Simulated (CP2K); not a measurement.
# NEXAFS of carbon suboxide from linear-response TDDFT, part 2 of 2

Aim: the absorption lines of gas-phase carbon suboxide (C K and O K edges), atom by atom, and how they depend on functional, basis and the core-level correction.

CP2K 2026.2; core excitations of carbon suboxide by linear-response TDDFT with core-valence separation.

So far. Step 2 (Geometry): The optimisation converged. Bond lengths (Å): O1–C2 1.177, C2–C3 1.280, C3–C4 1.280, C4–O5 1.177. Step 4 (GW2X correction, C K edge): Against PBEh(45%) in aug-cc-pVTZ, the leading lines move by +4.56 eV (C2, to 287.56) and +4.10 eV (C3, to 289.71).

### 5. O K edge, PBEh(45%), aug-cc-pVTZ

Level of this step: core excitations by linear-response TDDFT with core-valence separation, all-electron GAPW, PBEh(45%) (CP2K).

One atom of each bonding pattern is excited: O1 (bonded to C), counted 2 times.

Input file run.inp:

```
&GLOBAL
  PROJECT mol
  RUN_TYPE ENERGY
  PRINT_LEVEL LOW
  PREFERRED_DIAG_LIBRARY SCALAPACK
&END GLOBAL
&FORCE_EVAL
  &DFT
    BASIS_SET_FILE_NAME EMSL_BASIS_SETS
    POTENTIAL_FILE_NAME POTENTIAL
    AUTO_BASIS RI_XAS MEDIUM
    CHARGE 0
    &MGRID
      CUTOFF 300
      REL_CUTOFF 50
      NGRIDS 5
    &END MGRID
    &QS
      METHOD GAPW
    &END QS
    &POISSON
      PERIODIC NONE
      PSOLVER WAVELET
    &END POISSON
    &SCF
      SCF_GUESS RESTART
      EPS_SCF 1.0E-07
      MAX_SCF 60
    &END SCF
    &XC
      &XC_FUNCTIONAL
        &HYB_GGA_XC_PBEH
          _BETA 0.45
        &END HYB_GGA_XC_PBEH
      &END XC_FUNCTIONAL
      &HF
        FRACTION 0.45
        &MEMORY
          MAX_MEMORY 3600
        &END MEMORY
      &END HF
    &END XC
    &XAS_TDP
      &DONOR_STATES
        DEFINE_EXCITED BY_INDEX
        ATOM_LIST 1
        STATE_TYPES 1s
        N_SEARCH 5
        LOCALIZE
      &END DONOR_STATES
      TAMM_DANCOFF T
      N_EXCITED 30
      GRID O 150 200
      &KERNEL
        RI_REGION 3
        &XC_FUNCTIONAL
          &HYB_GGA_XC_PBEH
            _BETA 0.45
          &END HYB_GGA_XC_PBEH
        &END XC_FUNCTIONAL
        &EXACT_EXCHANGE
          FRACTION 0.45
        &END EXACT_EXCHANGE
      &END KERNEL
    &END XAS_TDP
    &LOCALIZE
    &END LOCALIZE
  &END DFT
  &SUBSYS
    &CELL
      ABC 13 13 13
      PERIODIC NONE
    &END CELL
    &TOPOLOGY
      &CENTER_COORDINATES
      &END CENTER_COORDINATES
    &END TOPOLOGY
    &COORD
      O    -2.179573   -0.221823    1.112891
      C    -1.135311   -0.116370    0.580432
      C    -0.000000   -0.000000   -0.000000
      C     1.135311    0.116370   -0.580432
      O     2.179573    0.221823   -1.112891
    &END COORD
    &KIND O
      BASIS_SET aug-cc-pVTZ
      POTENTIAL ALL
    &END KIND
    &KIND C
      BASIS_SET aug-cc-pVTZ
      POTENTIAL ALL
    &END KIND
  &END SUBSYS
&END FORCE_EVAL
```

The run is started by

```console
$ OMP_NUM_THREADS=2 cp2k.psmp -i run.inp -o run.out
```

Numbers of over 12 decimals in the logs are rounded to 6 here.

What it wrote:

```text
 [... SCF ...]
 Total energy:                                              -264.513715
 [...]
  # Start of calculations for donor state of type 1s for atom   1 of kind O
    The following localized MO(s) have been associated with the donor state(s)
    based on the overlap with the components of a minimal STO basis:
                                             Spin   MO index     overlap(sum)
                                                1          2          1.00088
    The next best overlap for spin 1 is 0.00000 for MO with index    1
    Mulliken population analysis retricted to the associated MO(s) yields:
                                                  Spin  MO index     charge
                                                     1         2      1.001
    Calculations done:
    First singlet XAS excitation energy (eV):                528.851879
  !===========================================================================!
  !     End of TDDFPT driven X-rays absorption spectroscopy calculations      !
  !===========================================================================!
 ENERGY| Total FORCE_EVAL ( QS ) energy [hartree]           -264.513715
```

Elapsed: 24 s, on 2 threads of Arm Neoverse V2, shared host; peak memory 2.9 GiB; 43 s of CPU time.

230 basis functions. The leading line of an atom is its first one with 35 % of the strongest within 2.5 eV of its lowest line over the strength cut. The first lines with a strength over 0.0015, states within 0.01 eV together:

```tsv
atom	energy (eV)	states	strength, one atom
O1 (bonded to C), 2 alike	528.85	2	0.0644
	532.88	1	0.0027
	534.55	2	0.0026
	535.21	1	0.0112
	535.53	1	0.0099
	535.82	2	0.0022
	537.25	2	0.0120
```

On this uncorrected scale the thresholds (GW2X ionisation energy less its shift, from the run below) lie at O1 535.2 eV; lines above them are discretised continuum.

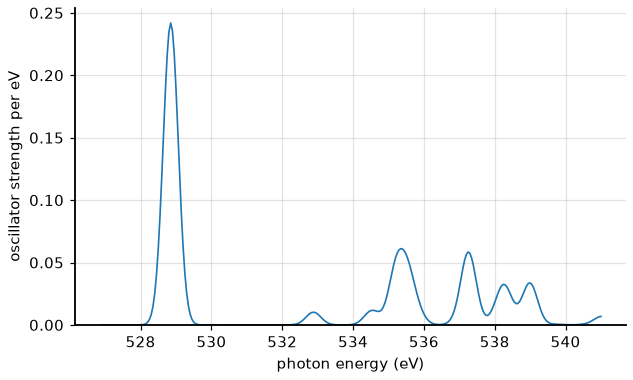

The O K spectrum of all atoms, Gaussian full width 0.5 eV.

### 6. GW2X correction, O K edge

Changed: GW2X switched on. The orbitals of the earlier run with this functional and basis are copied in, so most of the SCF is skipped.

run.inp: that of step 5 with these lines changed.

```diff
@@ -64,2 +64,4 @@
       &END KERNEL
+      &GW2X
+      &END GW2X
     &END XAS_TDP
```

What it wrote:

```text
 [... SCF ...]
 Total energy:                                              -264.513715
 [...]
  # Start of calculations for donor state of type 1s for atom   1 of kind O
    The following localized MO(s) have been associated with the donor state(s)
    based on the overlap with the components of a minimal STO basis:
                                             Spin   MO index     overlap(sum)
                                                1          2          1.00088
[...]
4                        0.000760
      Final GW2X shift for this donor MO (eV):   2.415148
    Calculations done:
    First singlet XAS excitation energy (eV):                531.267026
    Ionization potentials for XPS (GW2X):                    537.613173
  !===========================================================================!
  !     End of TDDFPT driven X-rays absorption spectroscopy calculations      !
  !===========================================================================!
 ENERGY| Total FORCE_EVAL ( QS ) energy [hartree]           -263.353912
```

Elapsed: 27 s, on 2 threads; peak memory 3.2 GiB; 47 s of CPU time.

The closing ENERGY line (-263.354 Ha) differs from the SCF total energy (-264.514 Ha); it is printed after the GW2X step and isn't used here.

Against PBEh(45%) in aug-cc-pVTZ, the leading line moves by +2.42 eV, to 531.27 eV.

```tsv
atom	GW2X shift (eV)	core ionisation energy (eV)	leading line (eV)	term value (eV)
O1	2.42	537.61	531.27	6.34
```

### 7. Another functional, O K edge

Changed: functional from PBEh(45%) to PBE0.

run.inp: that of step 5 with these lines changed.

```diff
@@ -25,3 +25,3 @@
     &SCF
-      SCF_GUESS RESTART
+      SCF_GUESS ATOMIC
       EPS_SCF 1.0E-07
@@ -32,3 +32,2 @@
         &HYB_GGA_XC_PBEH
-          _BETA 0.45
         &END HYB_GGA_XC_PBEH
@@ -36,3 +35,3 @@
       &HF
-        FRACTION 0.45
+        FRACTION 0.25
         &MEMORY
@@ -57,3 +56,2 @@
           &HYB_GGA_XC_PBEH
-            _BETA 0.45
           &END HYB_GGA_XC_PBEH
@@ -61,3 +59,3 @@
         &EXACT_EXCHANGE
-          FRACTION 0.45
+          FRACTION 0.25
         &END EXACT_EXCHANGE
```

What it wrote:

```text
 [... SCF ...]
 Total energy:                                              -264.525810
 [...]
  # Start of calculations for donor state of type 1s for atom   1 of kind O
    The following localized MO(s) have been associated with the donor state(s)
    based on the overlap with the components of a minimal STO basis:
                                             Spin   MO index     overlap(sum)
                                                1          1          1.00167
    The next best overlap for spin 1 is 0.00000 for MO with index    1
    Mulliken population analysis retricted to the associated MO(s) yields:
                                                  Spin  MO index     charge
                                                     1         1      1.002
    Calculations done:
    First singlet XAS excitation energy (eV):                520.619871
  !===========================================================================!
  !     End of TDDFPT driven X-rays absorption spectroscopy calculations      !
  !===========================================================================!
 ENERGY| Total FORCE_EVAL ( QS ) energy [hartree]           -264.525810
```

The job ended after 66 s (2 threads; peak memory 2.9 GiB).

Against PBEh(45%) in aug-cc-pVTZ, the leading line moves by -8.23 eV, to 520.62 eV; the strength of O1's goes from 0.0644 to 0.0496. The next line of O1 over the strength cut lies 4.58 eV higher, against 4.03.

### 8. Another basis, C K edge

Changed: basis from aug-cc-pVTZ to pc-1.

Input file run.inp:

```
&GLOBAL
  PROJECT mol
  RUN_TYPE ENERGY
  PRINT_LEVEL LOW
  PREFERRED_DIAG_LIBRARY SCALAPACK
&END GLOBAL
&FORCE_EVAL
  &DFT
    BASIS_SET_FILE_NAME EMSL_BASIS_SETS
    POTENTIAL_FILE_NAME POTENTIAL
    AUTO_BASIS RI_XAS MEDIUM
    CHARGE 0
    &MGRID
      CUTOFF 300
      REL_CUTOFF 50
      NGRIDS 5
    &END MGRID
    &QS
      METHOD GAPW
    &END QS
    &POISSON
      PERIODIC NONE
      PSOLVER WAVELET
    &END POISSON
    &SCF
      SCF_GUESS ATOMIC
      EPS_SCF 1.0E-07
      MAX_SCF 60
    &END SCF
    &XC
      &XC_FUNCTIONAL
        &HYB_GGA_XC_PBEH
          _BETA 0.45
        &END HYB_GGA_XC_PBEH
      &END XC_FUNCTIONAL
      &HF
        FRACTION 0.45
        &MEMORY
          MAX_MEMORY 3600
        &END MEMORY
      &END HF
    &END XC
    &XAS_TDP
      &DONOR_STATES
        DEFINE_EXCITED BY_INDEX
        ATOM_LIST 2 3
        STATE_TYPES 1s 1s
        N_SEARCH 5
        LOCALIZE
      &END DONOR_STATES
      TAMM_DANCOFF T
      N_EXCITED 30
      GRID C 150 200
      &KERNEL
        RI_REGION 3
        &XC_FUNCTIONAL
          &HYB_GGA_XC_PBEH
            _BETA 0.45
          &END HYB_GGA_XC_PBEH
        &END XC_FUNCTIONAL
        &EXACT_EXCHANGE
          FRACTION 0.45
        &END EXACT_EXCHANGE
      &END KERNEL
    &END XAS_TDP
    &LOCALIZE
    &END LOCALIZE
  &END DFT
  &SUBSYS
    &CELL
      ABC 13 13 13
      PERIODIC NONE
    &END CELL
    &TOPOLOGY
      &CENTER_COORDINATES
      &END CENTER_COORDINATES
    &END TOPOLOGY
    &COORD
      O    -2.179573   -0.221823    1.112891
      C    -1.135311   -0.116370    0.580432
      C    -0.000000   -0.000000   -0.000000
      C     1.135311    0.116370   -0.580432
      O     2.179573    0.221823   -1.112891
    &END COORD
    &KIND O
      BASIS_SET pc-1
      POTENTIAL ALL
    &END KIND
    &KIND C
      BASIS_SET pc-1
      POTENTIAL ALL
    &END KIND
  &END SUBSYS
&END FORCE_EVAL
```

What it wrote:

```text
 [... SCF ...]
 Total energy:                                              -264.359215
 [...]
  # Start of calculations for donor state of type 1s for atom   2 of kind C
    The following localized MO(s) have been associated with the donor state(s)
    based on the overlap with the components of a minimal STO basis:
                                             Spin   MO index     overlap(sum)
                                                1          4          0.99556
[...]
Mulliken population analysis retricted to the associated MO(s) yields:
                                                  Spin  MO index     charge
                                                     1         5      0.997
    Calculations done:
    First singlet XAS excitation energy (eV):                281.277394
  !===========================================================================!
  !     End of TDDFPT driven X-rays absorption spectroscopy calculations      !
  !===========================================================================!
 ENERGY| Total FORCE_EVAL ( QS ) energy [hartree]           -264.359215
```

Elapsed: 29 s, on 2 threads; peak memory 1.2 GiB.

Against PBEh(45%) in aug-cc-pVTZ, the leading lines move by +0.34 eV (C2, to 283.34) and +0.36 eV (C3, to 285.97); the strength of C2's goes from 0.1327 to 0.1381. The next line of C2 over the strength cut lies 8.02 eV higher, against 6.59.

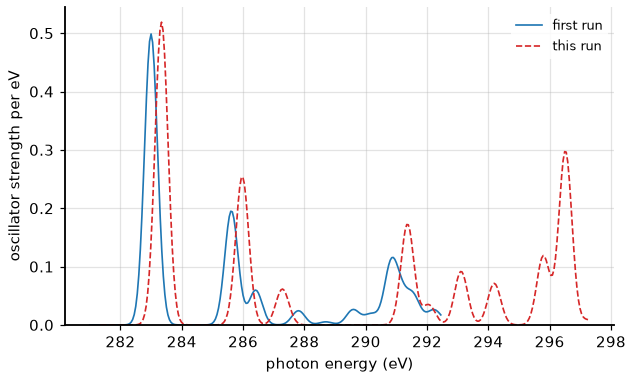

This run beside the first.

### 9. Another basis, O K edge

Changed: basis from aug-cc-pVTZ to pc-1. The orbitals of the earlier run with this functional and basis are copied in, so most of the SCF is skipped.

run.inp: that of step 5 with these lines changed.

```diff
@@ -85,3 +85,3 @@
     &KIND O
-      BASIS_SET aug-cc-pVTZ
+      BASIS_SET pc-1
       POTENTIAL ALL
@@ -89,3 +89,3 @@
     &KIND C
-      BASIS_SET aug-cc-pVTZ
+      BASIS_SET pc-1
       POTENTIAL ALL
```

What it wrote:

```text
 [... SCF ...]
 Total energy:                                              -264.359215
 [...]
  # Start of calculations for donor state of type 1s for atom   1 of kind O
    The following localized MO(s) have been associated with the donor state(s)
    based on the overlap with the components of a minimal STO basis:
                                             Spin   MO index     overlap(sum)
                                                1          2          0.99870
    The next best overlap for spin 1 is 0.00000 for MO with index    1
    Mulliken population analysis retricted to the associated MO(s) yields:
                                                  Spin  MO index     charge
                                                     1         2      0.999
    Calculations done:
    First singlet XAS excitation energy (eV):                528.559437
  !===========================================================================!
  !     End of TDDFPT driven X-rays absorption spectroscopy calculations      !
  !===========================================================================!
 ENERGY| Total FORCE_EVAL ( QS ) energy [hartree]           -264.359215
```

The job ended after 5.7 s (2 threads; peak memory 1.1 GiB).

Against PBEh(45%) in aug-cc-pVTZ, the leading line moves by -0.29 eV, to 528.56 eV. The next line of O1 over the strength cut lies 5.60 eV higher, against 4.03.

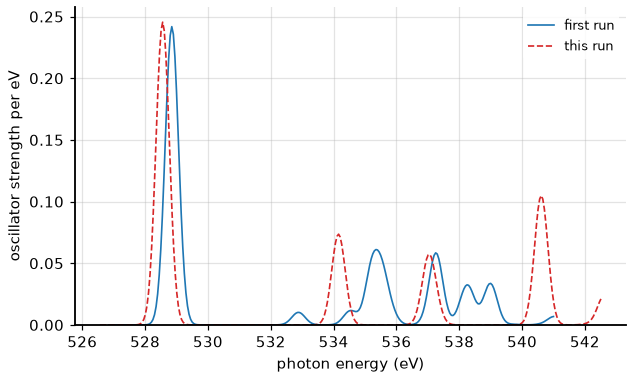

This run beside the first.

### 10. Full TDDFT, C K edge

Changed: the Tamm–Dancoff approximation dropped. The orbitals of the earlier run with this functional and basis are copied in, so most of the SCF is skipped.

Input file run.inp:

```
&GLOBAL
  PROJECT mol
  RUN_TYPE ENERGY
  PRINT_LEVEL LOW
  PREFERRED_DIAG_LIBRARY SCALAPACK
&END GLOBAL
&FORCE_EVAL
  &DFT
    BASIS_SET_FILE_NAME EMSL_BASIS_SETS
    POTENTIAL_FILE_NAME POTENTIAL
    AUTO_BASIS RI_XAS MEDIUM
    CHARGE 0
    &MGRID
      CUTOFF 300
      REL_CUTOFF 50
      NGRIDS 5
    &END MGRID
    &QS
      METHOD GAPW
    &END QS
    &POISSON
      PERIODIC NONE
      PSOLVER WAVELET
    &END POISSON
    &SCF
      SCF_GUESS RESTART
      EPS_SCF 1.0E-07
      MAX_SCF 60
    &END SCF
    &XC
      &XC_FUNCTIONAL
        &HYB_GGA_XC_PBEH
          _BETA 0.45
        &END HYB_GGA_XC_PBEH
      &END XC_FUNCTIONAL
      &HF
        FRACTION 0.45
        &MEMORY
          MAX_MEMORY 3600
        &END MEMORY
      &END HF
    &END XC
    &XAS_TDP
      &DONOR_STATES
        DEFINE_EXCITED BY_INDEX
        ATOM_LIST 2 3
        STATE_TYPES 1s 1s
        N_SEARCH 5
        LOCALIZE
      &END DONOR_STATES
      TAMM_DANCOFF F
      N_EXCITED 30
      GRID C 150 200
      &KERNEL
        RI_REGION 3
        &XC_FUNCTIONAL
          &HYB_GGA_XC_PBEH
            _BETA 0.45
          &END HYB_GGA_XC_PBEH
        &END XC_FUNCTIONAL
        &EXACT_EXCHANGE
          FRACTION 0.45
        &END EXACT_EXCHANGE
      &END KERNEL
    &END XAS_TDP
    &LOCALIZE
    &END LOCALIZE
  &END DFT
  &SUBSYS
    &CELL
      ABC 13 13 13
      PERIODIC NONE
    &END CELL
    &TOPOLOGY
      &CENTER_COORDINATES
      &END CENTER_COORDINATES
    &END TOPOLOGY
    &COORD
      O    -2.179573   -0.221823    1.112891
      C    -1.135311   -0.116370    0.580432
      C    -0.000000   -0.000000   -0.000000
      C     1.135311    0.116370   -0.580432
      O     2.179573    0.221823   -1.112891
    &END COORD
    &KIND O
      BASIS_SET aug-cc-pVTZ
      POTENTIAL ALL
    &END KIND
    &KIND C
      BASIS_SET aug-cc-pVTZ
      POTENTIAL ALL
    &END KIND
  &END SUBSYS
&END FORCE_EVAL
```

What it wrote:

```text
 [... SCF ...]
 Total energy:                                              -264.513715
 [...]
  # Start of calculations for donor state of type 1s for atom   2 of kind C
    The following localized MO(s) have been associated with the donor state(s)
    based on the overlap with the components of a minimal STO basis:
                                             Spin   MO index     overlap(sum)
                                                1          4          1.02725
[...]
Mulliken population analysis retricted to the associated MO(s) yields:
                                                  Spin  MO index     charge
                                                     1         5      1.012
    Calculations done:
    First singlet XAS excitation energy (eV):                281.153892
  !===========================================================================!
  !     End of TDDFPT driven X-rays absorption spectroscopy calculations      !
  !===========================================================================!
 ENERGY| Total FORCE_EVAL ( QS ) energy [hartree]           -264.513715
```

Elapsed: 30 s, on 2 threads; peak memory 3 GiB.

Against PBEh(45%) in aug-cc-pVTZ, the leading lines move by -0.01 eV (C2, to 282.99) and 0.00 eV (C3, to 285.61).

### 11. The C K edge level by level

```tsv
level	exact exchange (%)	C2 (eV)	C3 (eV)
PBEh(45%)	45	283.00	285.61
PBEh(45%) + GW2X	45	287.56	289.71
```

Leading lines.

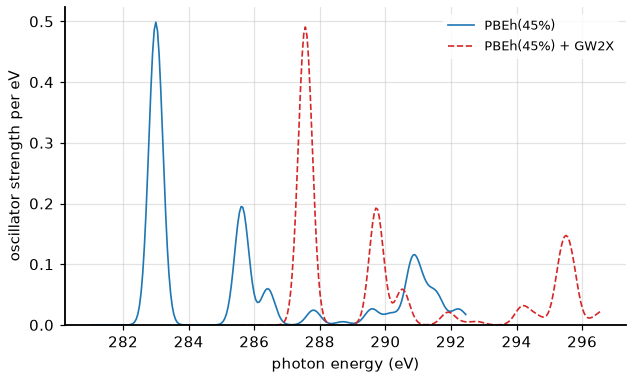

The spectrum at each level.

### 12. The O K edge level by level

```tsv
level	exact exchange (%)	O1 (eV)
PBE0	25	520.62
PBEh(45%)	45	528.85
PBEh(45%) + GW2X	45	531.27
```

Leading lines.

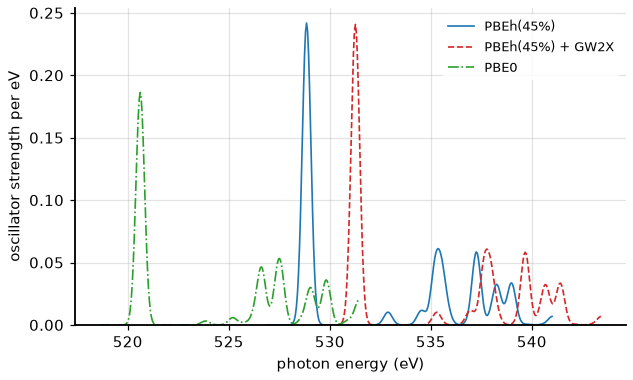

The spectrum at each level.

### 13. Summary of results

| Item | Value |
| --- | --- |
| C 1s ionisation energy, PBEh(45%) + GW2X | C2 295.08 and C3 290.98 eV |
| O 1s ionisation energy, PBEh(45%) + GW2X | O1 537.61 eV |
| C K edge, leading lines, PBEh(45%) + GW2X | C2 287.56 eV and C3 289.71 eV |
| O K edge, leading lines, PBEh(45%) + GW2X | O1 531.27 eV |

In words: At PBEh(45%) + GW2X the leading lines run from C2 (bonded to C and O) to C3 (bonded to 2 C) over 2.15 eV. At the O K edge the leading line of O1 moves from 520.6 eV (PBE0) to 528.9 eV (PBEh(45%)); with GW2X it lies at 531.3 eV (PBEh(45%)). Not shown: BHandHLYP at the C K edge, which gave a spurious low root or one that runs against the share of exact exchange. Lines are vertical, at one geometry, with no vibrational structure. GW2X ionisation energies and lines can be off by 1 to 2 eV either way, and a good line position may hide errors that cancel. These values hold no scalar relativity, about 0.1 eV for C 1s. Rydberg lines, and the discretised continuum above threshold, depend on the basis and the box.

[Banner, clock and machine lines of the logs are left out without a mark of their own.]

[Logs are printed without paths, hosts, clocks, repeated set-up lines and the standing remarks that a program may print on its own settings, such as how far it seeks lower states.]

[Hosts, paths, dates, database ids (printed as entryN), source tags and the programs' standing remarks are cut or masked in the printed files.]
